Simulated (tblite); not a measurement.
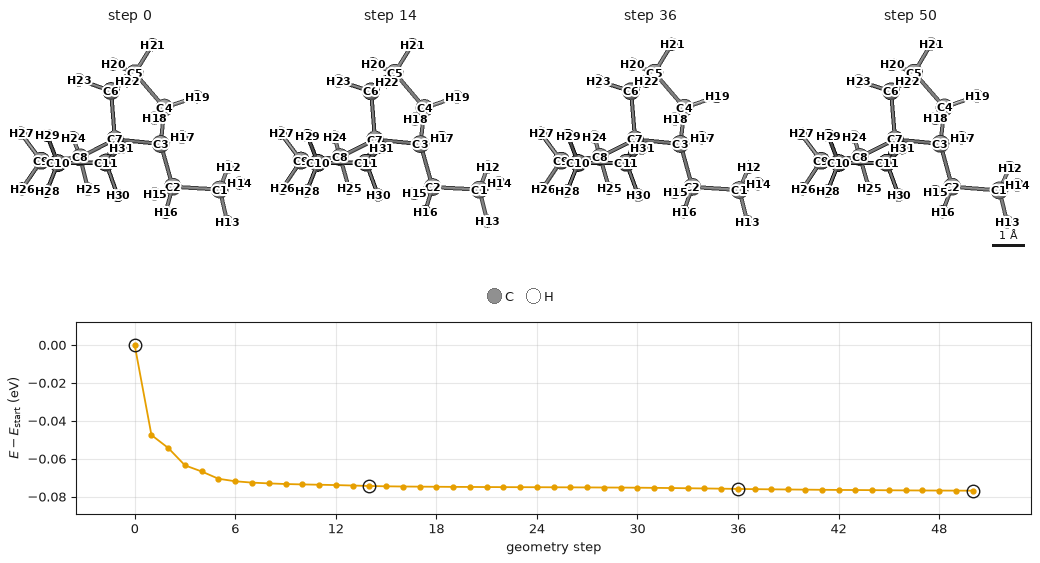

Frames of a relaxation of C$_{11}$H$_{20}$, marked on the history of the run. The picture is a ball-and-stick view, seen at a tilt.

Theory: tblite 0.8.0, GFN2-xTB geometry optimisation, gas phase. 

Question: What happens along the run?

Answer: Over 50 geometry steps the energy falls by 0.077 eV. H14 moves most after the best rigid fit: 0.12 Å. Largest moves by element: H 0.12 Å, C 0.06 Å. Near-neighbour distances that change, for instance: C4–C5 1.516 → 1.538 Å, C11–H30 1.107 → 1.091 Å, C2–C3 1.515 → 1.527 Å, C6–H23 1.077 → 1.088 Å. Bond angles that change, for instance: C7–C8–H25 111.7° → 109.7°, H15–C2–H16 105.9° → 108.0°. The run took 0.35 s on 2 threads of Intel(R) Xeon(R) 6975P-C, with other jobs on the host. From step 0 to 14: H24 moves most (0.05 Å), energy −0.074 eV. From step 14 to 36: H16 moves most (0.06 Å), energy −0.002 eV. From step 36 to 50: H14 moves most (0.06 Å), energy −0.001 eV.

```
step  E − E(0), eV
   0        0.0000
   1       -0.0475
   2       -0.0543
   3       -0.0634
   4       -0.0667
   5       -0.0705
   6       -0.0718
   7       -0.0725
   8       -0.0729
   9       -0.0733
  10       -0.0735
  12       -0.0738
  14       -0.0743
  16       -0.0746
  18       -0.0747
  21       -0.0749
  23       -0.0749
  25       -0.0750
  27       -0.0751
  29       -0.0752
  31       -0.0753
  33       -0.0755
  35       -0.0757
  37       -0.0760
  39       -0.0762
  42       -0.0764
  44       -0.0765
  46       -0.0766
  48       -0.0767
  50       -0.0768
```
